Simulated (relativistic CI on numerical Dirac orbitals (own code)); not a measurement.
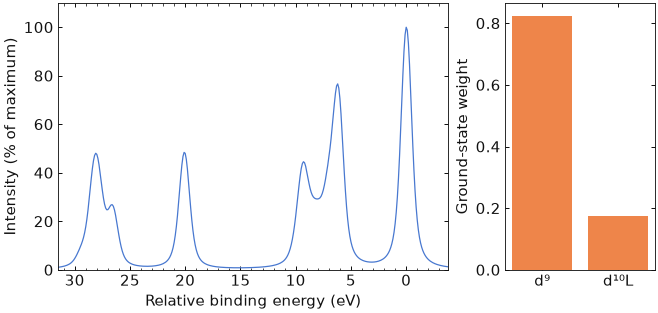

2p photoemission of nominal Cu²⁺ (d⁹) with Δ = 2.4, U_dd = 7.3, U_pd = 9.5, 10Dq = 0.8 (ligand 0), V(eg) = 1.7, V(t2g) = −0.88 eV, final-state hopping scaled by 1. Charge-transfer multiplet model of a cubic metal–ligand cluster, up to 1 ligand hole (L), atomic integrals computed for Dirac–Coulomb–Breit ions and scaled by 0.9, 300 K, Voigt broadening (Lorentzian 0.6 eV, Gaussian 0.8 eV). Energies are counted from the highest peak in the lower part of the range.

### Describe the spectrum and the ground state.

The main maxima lie at 0.0 eV (100), 6.2 eV (77), 9.3 eV (45), 20.1 eV (48), 26.6 eV (27) and 28.1 eV (48), heights in % of the largest. The features below about 15 eV belong to the 2p₃/₂ hole, those above mostly to the 2p₁/₂ hole. The ground state is 82 % d⁹ and 18 % d¹⁰L, with 9.18 d electrons and S = 0.50.
